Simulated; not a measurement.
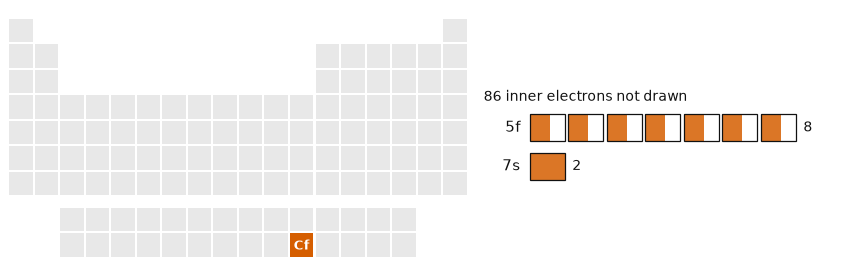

**Figure 1.** Left, the place of californium in the periodic table; right, the outer shells as the input fills them: a box for each of the 2l + 1 orbitals, shaded by the share of the shell that is filled, with the electron count at the right.

# Atomic calculation, with input and output: Cf²⁺

- system: Cf²⁺, configuration [Rn] 5f8 7s2.
- method: scalar-relativistic Kohn-Sham, SCAN, spin-unpolarised, spherical densities, finite nucleus (a radial solver)

### Input
```
Z 98
configuration [Rn] 5f8 7s2
relativity scalar-relativistic
functional scan,scan
spin unpolarised
nucleus finite rms 5.8435 fm
c 137.035999084
```

Energies in input and log are in hartree, lengths in bohr (the nuclear radius in fm).

Hardware: 1 CPU thread, shared host.

### The program's output
```
1s      1   2.0000       -4987.71069439
2s      1   2.0000        -959.29255209
2p      1   6.0000        -778.83160924
3s      1   2.0000        -248.94559128
3p      1   6.0000        -199.40468545
3d      1  10.0000        -160.29787101
4s      1   2.0000         -67.38732204
4p      1   6.0000         -51.19233580
4d      1  10.0000         -36.23661224
4f      1  14.0000         -20.95290806
5s      1   2.0000         -16.75572399
5p      1   6.0000         -11.60030077
5d      1  10.0000          -6.50481921
6p      1   6.0000          -2.37641259
7s      1   2.0000          -1.07749021
Etot 7.761325366691751e+36
Ekin 9.215929052550613e+19
Encl -5.168672872767143e+20
Eh 7.761325366694204e+36
Exc -2.453431598449269e+24
err 7.859056261290358e+26
it 23
```

### What the run reported

```
                   quantity                                               value
                    outcome                                       not converged
               total energy  7761325366691750808166279396613685248.0000 hartree
             kinetic energy                   92159290525506125824.0000 hartree
    electron–nucleus energy                 −516867287276714328064.0000 hartree
             Hartree energy  7761325366694204077554130177302200320.0000 hartree
exchange–correlation energy             −2453431598449268944273408.0000 hartree
             SCF iterations                                                  23
```

### Diagnosis

The run did not meet its convergence test in 23 iterations, so its last values are not results.

Cost: the run behind this lasted 0.4 s of wall time on one thread (processor not recorded).
